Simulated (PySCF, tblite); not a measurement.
**C₆H₅BrN₂: geometry, infrared bands and NMR shifts**

Aim: predict the infrared bands and NMR shifts of C₆H₅BrN₂ (`C=Cc1cnc(Br)nc1`).

Computed with tblite 0.8.0 and PySCF 2.14.0, with density-fitted response routines of our own, on a single molecule in the gas phase. Atoms are numbered from 0 throughout.

### Step 1. Starting geometry

14 atoms, charge 0, multiplicity 1; geometry from: force field or distance geometry start.

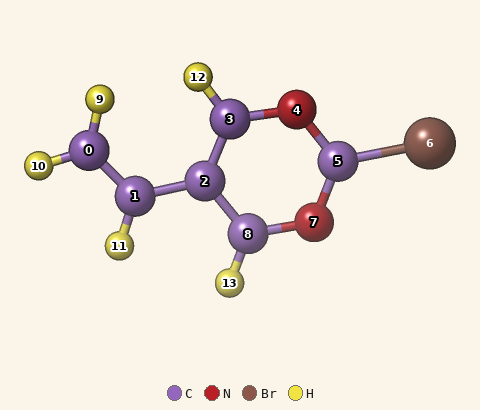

The starting geometry (carbon purple, nitrogen red, bromine brown, hydrogen yellow), atoms numbered.

### Step 2. Relaxing the molecule with GFN2-xTB

Job settings and geometry (Å):

```
{"job": {"kind": "relax", "xc": "GFN2-xTB", "basis": "xTB"}, "charge": 0, "multiplicity": 1}
C      2.487800     0.229900     0.470100
C      1.580400    -0.016800    -0.480300
C      0.155800    -0.042500    -0.208200
C     -0.394200     0.216100     1.028300
N     -1.752300     0.167900     1.187000
C     -2.558100    -0.105900     0.119800
Br    -4.432000    -0.130200     0.433800
N     -2.035500    -0.345000    -1.101600
C     -0.688600    -0.325100    -1.295300
H      2.237000     0.445200     1.499300
H      3.519000     0.222700     0.186300
H      1.930100    -0.228400    -1.475000
H      0.232100     0.430300     1.896900
H     -0.282400    -0.518700    -2.283400
```

Command:

```bash
> OMP_NUM_THREADS=1 python probes_run.py task.json out
```

One launch serves the whole session: the jobs run in the order shown.

The program printed:

```text
step      E/eV     max force
  0    -687.63222    3.321
  1    -687.89014    1.170
  2    -687.97214    0.956
  3    -688.02721    0.802
  4    -688.05362    0.414
  5    -688.06365    0.329
  6    -688.06935    0.217
  7    -688.07287    0.220
  8    -688.07710    0.166
  9    -688.07857    0.087
 10    -688.07899    0.046
 11    -688.07916    0.039
 12    -688.07943    0.050
 13    -688.07970    0.045
 14    -688.07990    0.030
 15    -688.08001    0.022
 16    -688.08009    0.023
 17    -688.08020    0.030
 18    -688.08033    0.029
 19    -688.08047    0.032
 20    -688.08061    0.034
 21    -688.08074    0.033
 22    -688.08084    0.025
 23    -688.08091    0.017
 24    -688.08094    0.015
 25    -688.08096    0.016
 26    -688.08098    0.012
 27    -688.08100    0.010
 28    -688.08101    0.010
 29    -688.08102    0.008
```

Relaxation path:

```csv
step,energy from step 0 (eV),largest force (eV/Å)
0,0.0000,3.3215
1,-0.2579,1.1699
2,-0.3399,0.9562
3,-0.3950,0.8024
4,-0.4214,0.4139
5,-0.4314,0.3286
6,-0.4371,0.2175
7,-0.4407,0.2200
8,-0.4449,0.1661
9,-0.4464,0.0873
10,-0.4468,0.0457
11,-0.4469,0.0393
12,-0.4472,0.0496
13,-0.4475,0.0449
14,-0.4477,0.0301
15,-0.4478,0.0223
16,-0.4479,0.0230
17,-0.4480,0.0302
18,-0.4481,0.0290
19,-0.4483,0.0318
20,-0.4484,0.0341
21,-0.4485,0.0334
22,-0.4486,0.0245
23,-0.4487,0.0168
24,-0.4487,0.0153
25,-0.4487,0.0158
26,-0.4488,0.0124
27,-0.4488,0.0102
28,-0.4488,0.0104
29,-0.4488,0.0076
```

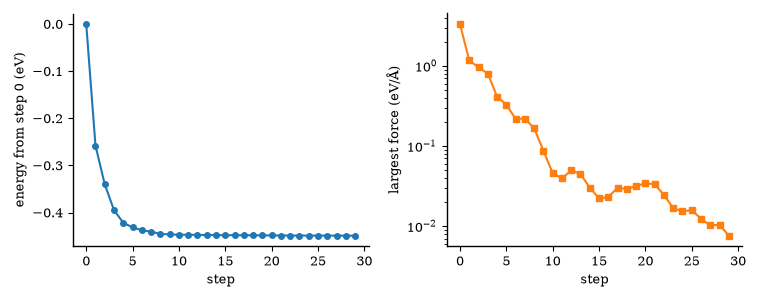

Energy and force, step by step.

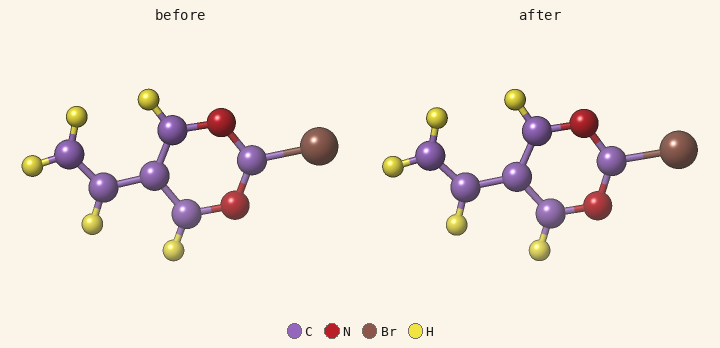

Before and after, at one scale.

Distances of close pairs at the start and the end, largest changes first:

```csv
bond,before (Å),after (Å),change (Å)
C3–N4,1.368,1.319,-0.049
N4–C5,1.365,1.316,-0.049
N7–C8,1.361,1.319,-0.042
C5–N7,1.350,1.316,-0.034
C2–C3,1.378,1.400,+0.023
C5–Br6,1.900,1.880,-0.021
C3–H12,1.092,1.081,-0.011
C0–C1,1.337,1.328,-0.009
```

The next job starts from the end point, and lists it.

### Step 3. Vibrational analysis with GFN2-xTB

Job settings and geometry (Å):

```
{"job": {"kind": "ir", "xc": "GFN2-xTB", "basis": "xTB"}, "charge": 0, "multiplicity": 1}
C      2.531722     0.230739     0.455049
C      1.594985    -0.017464    -0.452927
C      0.161579    -0.038931    -0.214769
C     -0.447696     0.203618     1.022595
N     -1.755850     0.172689     1.186761
C     -2.478390    -0.100197     0.121049
Br    -4.341966    -0.142606     0.362640
N     -2.038005    -0.346434    -1.093990
C     -0.729774    -0.315622    -1.259119
H      2.303879     0.445883     1.485038
H      3.575225     0.226441     0.191842
H      1.881664    -0.228324    -1.475742
H      0.122282     0.429733     1.912853
H     -0.380332    -0.519998    -2.263447
```

The program printed:

```text
mode    cm-1     km/mol
  1      24.1      0.12
  2      87.3      0.03
  3     159.8      0.04
  4     260.6      1.28
  5     276.1      0.00
  6     294.4      1.10
  7     362.3      0.01
  8     403.6      0.41
  9     468.8      1.35
 10     603.7      2.58
 11     616.3     10.68
 12     651.3      9.36
 13     731.6     22.43
 14     835.6     23.82
 15     855.4      2.85
 16     901.5     11.87
 17     913.4      1.08
 18    1008.9     20.07
 19    1013.2     26.11
 20    1037.0      0.16
 21    1134.9    120.53
 22    1218.9      3.97
 23    1225.4      1.14
 24    1263.5      6.20
 25    1304.8      7.46
 26    1370.8     32.20
 27    1393.0     63.28
 28    1418.7     48.85
 29    1536.7    124.61
 30    1553.1    133.28
 31    1670.0      8.69
 32    3050.4      4.70
 33    3054.5     33.77
 34    3070.1     10.05
 35    3114.4      9.89
 36    3139.4     28.51
```

Which atoms move in the most intense modes:

```csv
cm⁻¹,km/mol,atoms
1135,120.5,"C5 48 %, H13 13 %, H12 13 %"
1371,32.2,"C2 22 %, N7 18 %, C8 14 %, H12 13 %"
1393,63.3,"C2 18 %, N4 18 %, H13 10 %, C3 10 %"
1419,48.9,"H10 33 %, H9 24 %, C2 15 %, C1 11 %"
1537,124.6,"C5 34 %, C2 21 %, C3 12 %, C8 10 %"
1553,133.3,"C8 29 %, C3 27 %, N4 13 %, N7 13 %"
3054,33.8,"H11 81 %, H13 11 %"
3139,28.5,"H10 54 %, H9 35 %"
```

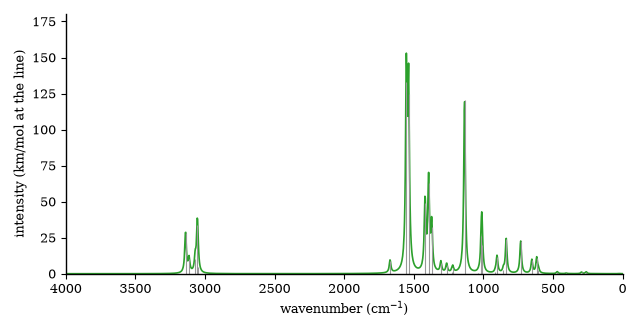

The infrared spectrum from these modes, unscaled. Lines are broadened to a width of 14 cm⁻¹ (Lorentzian).

### Step 4. Shielding tensors: PBE0/pcSseg-1

The job, as its differences from that of step 3:

```diff
@@ -1,2 +1,2 @@
-{"job": {"kind": "ir", "xc": "GFN2-xTB", "basis": "xTB"}, "charge": 0, "multiplicity": 1}
+{"job": {"kind": "nmr", "xc": "PBE0", "basis": "pcSseg-1"}, "charge": 0, "multiplicity": 1}
 C      2.531722     0.230739     0.455049
```

With the program's defaults for keys left out, this is: GIAO PBE0/pcSseg-1 NMR shielding, non-relativistic, gas phase.

The program printed:

```text
coarse grid: 61016 points
cycle   1  E = -2914.1955714813  dE =  5.348e-01  |g| = 8.247e-01  |ddm| = 3.969e+00
cycle   2  E = -2914.1429201254  dE =  5.265e-02  |g| = 7.801e-01  |ddm| = 1.104e+00
cycle   3  E = -2914.2470445061  dE = -1.041e-01  |g| = 2.506e-01  |ddm| = 7.456e-01
cycle   4  E = -2914.2610494423  dE = -1.400e-02  |g| = 6.845e-02  |ddm| = 2.402e-01
cycle   5  E = -2914.2618752228  dE = -8.258e-04  |g| = 2.444e-02  |ddm| = 7.534e-02
cycle   6  E = -2914.2620029831  dE = -1.278e-04  |g| = 5.786e-03  |ddm| = 2.731e-02
cycle   7  E = -2914.2620102785  dE = -7.295e-06  |g| = 2.237e-03  |ddm| = 9.044e-03
final grid: 129168 points
cycle   8  E = -2914.2620450706  dE =  2.810e-06  |g| = 4.025e-03  |ddm| = 6.507e-03
cycle   9  E = -2914.2620347899  dE =  1.028e-05  |g| = 7.512e-03  |ddm| = 1.128e-02
cycle  10  E = -2914.2620491984  dE = -1.441e-05  |g| = 4.670e-04  |ddm| = 7.420e-03
cycle  11  E = -2914.2620492511  dE = -5.274e-08  |g| = 5.685e-05  |ddm| = 4.442e-04
cycle  12  E = -2914.2620492519  dE = -8.031e-10  |g| = 1.948e-05  |ddm| = 8.116e-05
converged SCF energy = -2914.2620492519

GIAO shielding tensors (ppm)
atom      isotropic    diamagn.    paramagn.     s11        s22        s33       span
  0 C       63.438     255.896    -192.458    -51.211     67.061    174.463    225.673
  1 C       49.116     251.490    -202.374    -66.205     61.131    152.421    218.626
  2 C       54.119     265.316    -211.196    -48.351     28.908    181.801    230.153
  3 C       27.918     248.404    -220.486    -75.457     12.743    146.468    221.925
  4 N      -72.470     332.015    -404.485   -308.321   -155.676    246.586    554.907
  5 C        9.456     252.868    -243.411    -62.920     33.173     58.116    121.036
  6 Br    1792.794    3118.496   -1325.702   1206.986   1345.863   2825.534   1618.547
  7 N      -74.536     331.672    -406.208   -303.947   -156.605    236.944    540.891
  8 C       22.964     248.666    -225.702    -74.467     12.518    130.840    205.308
  9 H       25.204      32.534      -7.330     23.083     23.416     29.113      6.029
 10 H       25.873      28.009      -2.136     23.604     24.748     29.266      5.661
 11 H       25.029      31.345      -6.316     22.872     23.714     28.500      5.628
 12 H       22.556      32.219      -9.664     17.718     22.568     27.380      9.662
 13 H       23.287      31.160      -7.873     19.393     23.018     27.450      8.057
```

Run time: 41 s. Hardware: 1 thread of Arm Neoverse V1, shared host; peak memory 0.97 GiB.

Shifts follow as δ = σ(reference) − σ, with reference shieldings (ppm) from runs at the same level and on the same kind of geometry: ¹H TMS 31.72, ¹³C TMS 186.9, ¹⁵N NH3 267.7, ⁷⁹Br HBr 2622. The references are single molecules in the gas phase, so shifts against H2O, NH3, PH3, H3PO4 or CFCl3 are not on the usual liquid scales and can be off by tens of ppm. Atoms listed in one row are averaged.

```csv
atoms,environment,σ (ppm),δ (ppm),δ scaled to CDCl3
C5,aromatic carbon bearing bromine,9.5,177.5,156.4
"C3, C8",aromatic CH next to a ring nitrogen,25.4,161.5,155.7
C1,alkene CH,49.1,137.8,132.6
C2,substituted aromatic carbon,54.1,132.8,127.7
C0,terminal =CH2 carbon,63.4,123.5,118.6
"H12, H13",hydrogen on an aromatic CH next to a ring nitrogen,22.92,8.80,8.40
H11,hydrogen on an alkene CH,25.03,6.69,6.41
H9,hydrogen on a terminal =CH2 carbon,25.20,6.51,6.25
H10,hydrogen on a terminal =CH2 carbon,25.87,5.84,5.62
"N4, N7",pyridine-type ring nitrogen,-73.5,341.2,–
Br6,bromine bonded to C,1793,829,–
```

The scaled column applies a straight-line fit of computed shieldings to shifts measured in CDCl3, with any fitted terms for Cl, Br or S neighbours (root-mean-square error 0.16 ppm for H, 1.9 ppm for C).

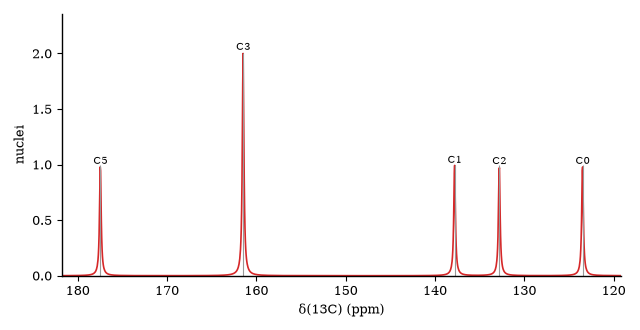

¹³C lines at the computed shifts, without couplings. Lines are broadened to a width of 0.22 ppm (Lorentzian).

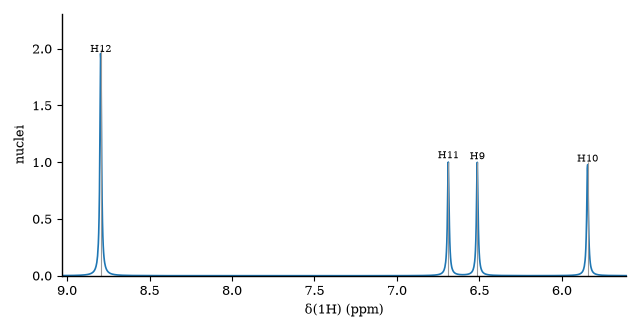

¹H lines at the computed shifts, without couplings. Lines are broadened to a width of 0.01 ppm (Lorentzian).

Charges from the same density, by scheme (e):

```csv
atoms,Mulliken,IAO,Hirshfeld,ESP fit
C0,-0.10,-0.30,-0.08,-0.38
C1,-0.13,-0.14,-0.04,-0.11
C2,-0.40,-0.06,-0.01,-0.62
"C3, C8",0.27,0.02,0.04,0.78
"N4, N7",-0.38,-0.28,-0.17,-0.83
C5,0.32,0.18,0.11,0.75
Br6,-0.03,0.05,-0.02,-0.08
```

Hirshfeld charges:

C0 -0.08; C1 -0.04; C2 -0.01; C3 0.05; N4 -0.16; C5 0.11; Br6 -0.02; N7 -0.17; C8 0.04; H9 0.05; H10 0.06; H11 0.05; H12 0.06; H13 0.06

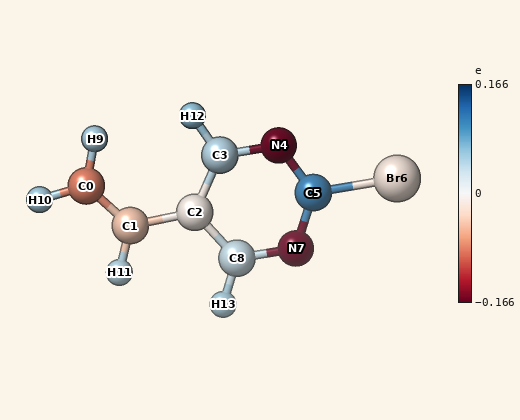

Hirshfeld charges, as colours on the atoms.

Mayer bond orders: C0–C1 1.94, C1–C2 1.07, C2–C3 1.33, C3–N4 1.50, N4–C5 1.42, C5–Br6 1.03, C5–N7 1.44, N7–C8 1.49, C8–C2 1.34.

Ring of atoms C2, C3, N4, C5, N7, C8: NICS(0) -5.9, NICS(1) -9.9, NICS(1)zz -23.2 ppm (means of both faces).

Orbitals, density, ELF and potential are computed afterwards from the orbital file.

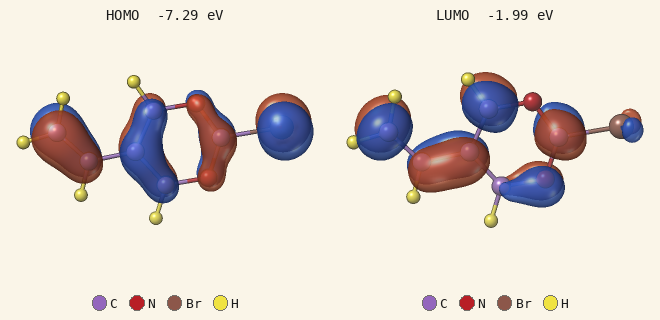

Frontier orbitals at PBE0/pcSseg-1; each surface holds 70 % of the orbital's density, blue and red mark the sign.

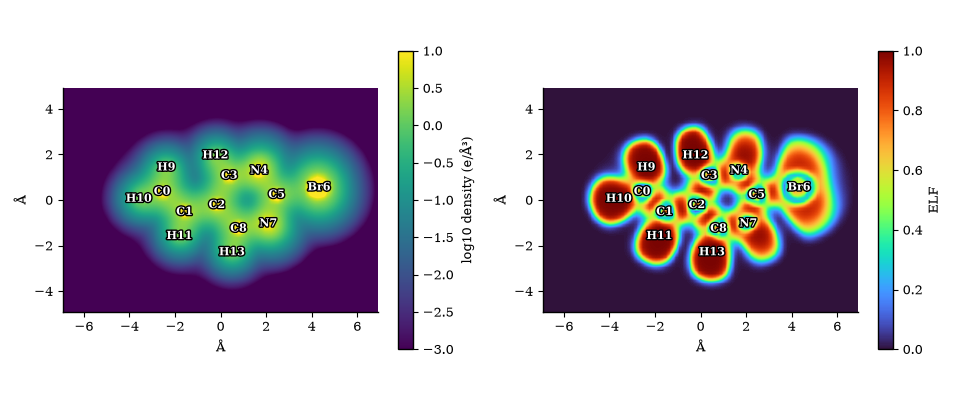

Density (left) and ELF (right) in a plane through or near 14 of the atoms.

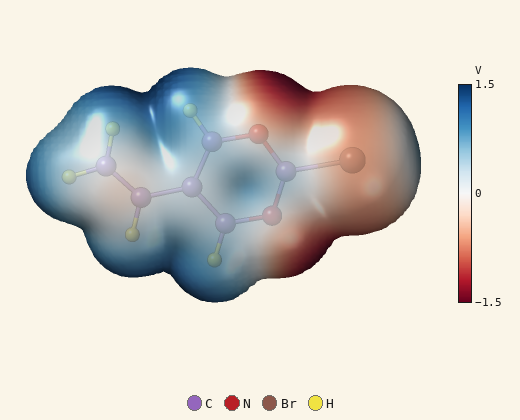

Electrostatic potential on the surface of density 0.002 e/bohr³; red is low, blue high. It runs from -1.50 V near N7 to 1.43 V near H12.

### Step 5. Results

| quantity | value |
| --- | --- |
| strongest single infrared mode (GFN2-xTB) | 1553 cm⁻¹, 133 km/mol |
| zero-point energy (GFN2-xTB) | 60.1 kcal/mol |
| ¹³C shifts against TMS (PBE0/pcSseg-1, means over atoms taken as alike) | 177.5, 161.5, 137.8, 132.8, 123.5 ppm |
| ¹H shifts against TMS (PBE0/pcSseg-1, means over atoms taken as alike) | 8.80, 6.69, 6.51, 5.84 ppm |
| ¹⁵N shifts against NH3 (PBE0/pcSseg-1, means over atoms taken as alike) | 341.2 ppm |
| ⁷⁹Br shifts against HBr (PBE0/pcSseg-1) | 829 ppm |
| surface potential, least and greatest | -1.50 V and 1.43 V |

What this shows: The optimisation took 29 steps and gained 0.449 eV; among the close pairs (by a distance rule), C3–N4 changed most, from 1.368 to 1.319 Å. All 36 modes are real, so the xTB geometry is a minimum. The strongest single mode, at 1553 cm⁻¹, is carried by C8, C3, N4, N7. Unscaled tight-binding wavenumbers are off by several per cent, some by more. Its intensities can rank the bands wrongly. C5 stands next to heavy halogen, whose spin-orbit shielding this run leaves out, so the computed shift lies too far downfield, most of all for carbon beside Br or I. At PBE0/pcSseg-1: The largest span, 1619 ppm, is at Br6, where the paramagnetic term is -1326 ppm. NICS(1)zz of -23 ppm above the planar ring from C2 marks a diatropic (aromatic) ring current. By nearest atom (PBE0/pcSseg-1), the HOMO sits on Br6 25 %; C0 19 % and the LUMO on 4 C atoms about 15 % each; C1 9 %. Spin-orbit coupling is left out, which matters for shieldings and couplings at and beside the heavy atoms.
